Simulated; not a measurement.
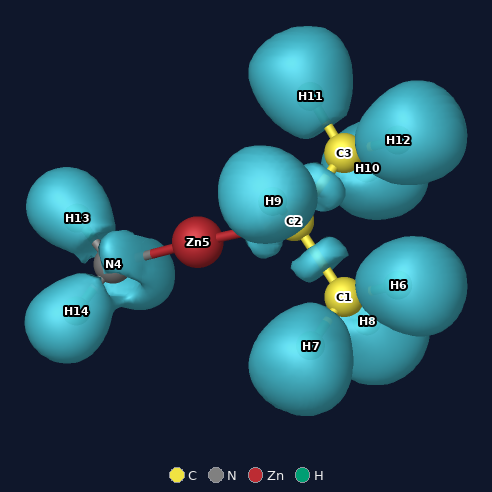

Figure 1: C$_{3}$H$_{9}$NZn (SMILES C[CH](C)[Zn][NH2]). Isosurface of the electron localisation function at 0.8 (cyan), seen at a tilt. Core shells and regions of very low density are left out.

Geometry: PBE0-D4/def2-SVP.

All numbers below come from isolated molecule in a Gaussian basis; Kohn-Sham density functional theory, functional PBE0.

```yaml
atoms:
  - { symbol: C, position_ang: [-0.9163, 0.1146, 1.3733] }
  - { symbol: C, position_ang: [0.3250, 0.4043, 0.5310] }
  - { symbol: C, position_ang: [1.4494, -0.5834, 0.8384] }
  - { symbol: N, position_ang: [-0.5244, 0.3609, -3.1518] }
  - { symbol: Zn, position_ang: [-0.0936, 0.4512, -1.3807] }
  - { symbol: H, position_ang: [-0.6795, 0.1200, 2.4545] }
  - { symbol: H, position_ang: [-1.7171, 0.8554, 1.2159] }
  - { symbol: H, position_ang: [-1.3434, -0.8782, 1.1510] }
  - { symbol: H, position_ang: [0.6829, 1.4183, 0.7902] }
  - { symbol: H, position_ang: [1.1697, -1.6197, 0.5829] }
  - { symbol: H, position_ang: [2.3773, -0.3526, 0.2903] }
  - { symbol: H, position_ang: [1.7023, -0.5828, 1.9159] }
  - { symbol: H, position_ang: [0.2196, 0.4314, -3.8414] }
  - { symbol: H, position_ang: [-1.3055, 0.9143, -3.4949] }
```

Describe the localisation domains.

Answer. The surface consists of two regions between bonded C–C atoms (shared pairs), seven regions around hydrogen nuclei, one lobe of the valence shell of C pointing towards Zn (polar bonds) and one joined region spread over several atoms (H, N), in which their bonds and any lone pairs are merged. Along the contacts the grid gives the following. C–C (1.53 Å): the ELF peaks at about 0.95 between the atoms (localised, covalent bonding). Zn–N (1.82 Å): the ELF peaks at about 0.85 in the valence shell of N, 0.7 Å from its nucleus, and is about 0.25 at the midpoint.

Run time: the run behind this (14 atoms in its input) needed 6.6 s of wall time on 2 threads of Arm Neoverse V2. Command: `dft run input.yaml --threads 2 --pin off --max-ram 6090MiB --events-out events.jsonl --progress --plain --runs-dir runs`. The host was shared, so the time is rough. The program was a development build.
